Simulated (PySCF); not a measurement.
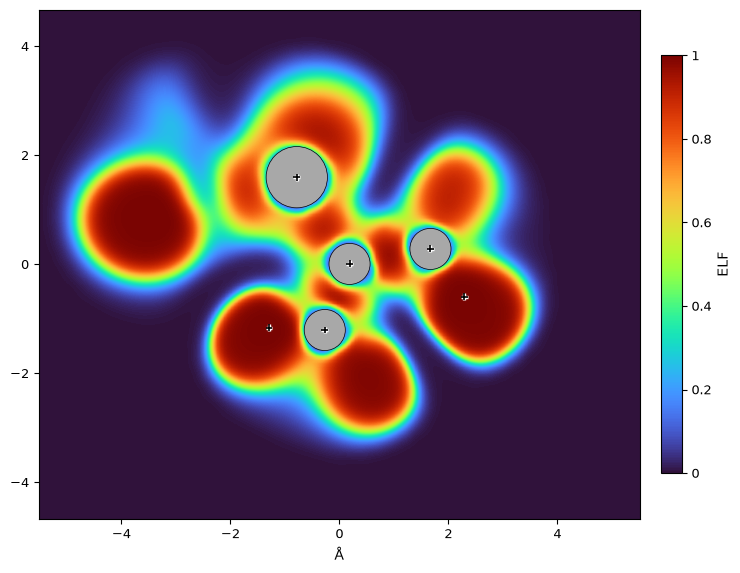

The electron localisation function on a plane through atoms (crosses mark nuclei in the plane; grey discs cover the cores).

Method: PySCF, PBE0/pcSseg-1, SCF density, gas phase, non-relativistic.

Candidates:
A. C3H8SSi (SMILES C=C(C)S[SiH3])
B. C4H5F2 (SMILES C[CH+]C=C(F)F) (charge +1)
C. C6H7OPSi (SMILES O=Cc1cpcc([SiH3])c1)

### Which system is this?

Candidate A: C3H8SSi on the plane of atoms C2, C1 and H7, which holds C, S and H. C–C (1.30 Å): the ELF peaks at about 0.95 between the atoms (a short, multiple covalent bond). C–S (1.87 Å): the ELF peaks at about 0.90 between the atoms; localised, covalent bonding.

Run times: 3 timed runs behind this (PBE0/pcSseg-1 NMR shielding) took 8.8 s to 2.1 min of wall time each, on one thread of Intel Xeon 6975P-C (where recorded). Some shared hosts.
